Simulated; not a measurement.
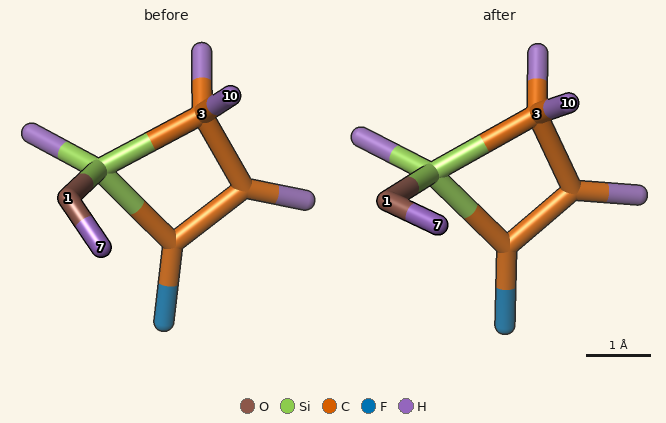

The structure of C₃H₅FOSi before (left) and after (right) a relaxation, at one scale.

The picture is a stick view, seen at a tilt.

The run prepares the start of a later molecular dynamics calculation, from a guessed geometry.

Method: RKS PBE-D4/STO-3G.

Input
```yaml
crystal:
  periodic: [false, false, false]
  atoms:
    - { symbol: O, position_ang: [-0.3245, -2.0241, -1.0588] }
    - { symbol: Si, position_ang: [-0.4943, -0.936, 0.2052] }
    - { symbol: C, position_ang: [1.005, 0.085, 0.6045] }
    - { symbol: C, position_ang: [0.3855, 1.3455, 0.083] }
    - { symbol: C, position_ang: [-0.8905, 0.8198, -0.2825] }
    - { symbol: F, position_ang: [-1.9912, 1.4105, -0.799] }
    - { symbol: H, position_ang: [-0.3054, -1.5621, -1.9432] }
    - { symbol: H, position_ang: [-1.2034, -1.4632, 1.3557] }
    - { symbol: H, position_ang: [1.2882, 0.1155, 1.7269] }
    - { symbol: H, position_ang: [1.9344, -0.2142, 0.0862] }
    - { symbol: H, position_ang: [0.6616, 2.3662, 0.0425] }
basis:
  gaussian: { orbitals: STO-3G }
hamiltonian:
  xc: pbe
  dispersion: d4
relax:
  f_tol: 0.02
  max_steps: 40
scf:
  lower_state_search: "off"
```

Command:
```bash
dft run input.yaml --threads 1 --pin off --max-ram 2048MiB --backend cpu --events-out ev --progress --plain --runs-dir out
```

**Summarise the run.**

The atom that moves furthest after the best rigid fit is H7 (0.39 Å). Largest moves by element: H 0.39 Å, O 0.23 Å, F 0.19 Å, C 0.11 Å, Si 0.06 Å. Some distances before and after: Si2–C3 1.857 → 1.912 Å, C4–C5 1.428 → 1.374 Å, C3–H9 1.158 → 1.108 Å, C4–H11 1.058 → 1.105 Å. Among the angles between lasting bonds that change: O1–Si2–H8 114.3° → 104.3°, C3–C4–H11 135.8° → 125.8°, Si2–O1–H7 111.7° → 103.1°. Among other motions, torsion angles change about O1–Si2 by about 30°. After 5 accepted moves (6 points after the start) the energy has fallen by 0.630 eV. Largest force component: 4.6 eV/Å at the start, 0.018 eV/Å at the end. The line search rejected the trial step at point 3 of the run, counted from 0. The run took 15 s on 1 thread of Arm Neoverse V2, on a shared host, peak memory 0.14 GiB.

Limits of the set-up: STO-3G is a minimal basis, so the numbers are rough.
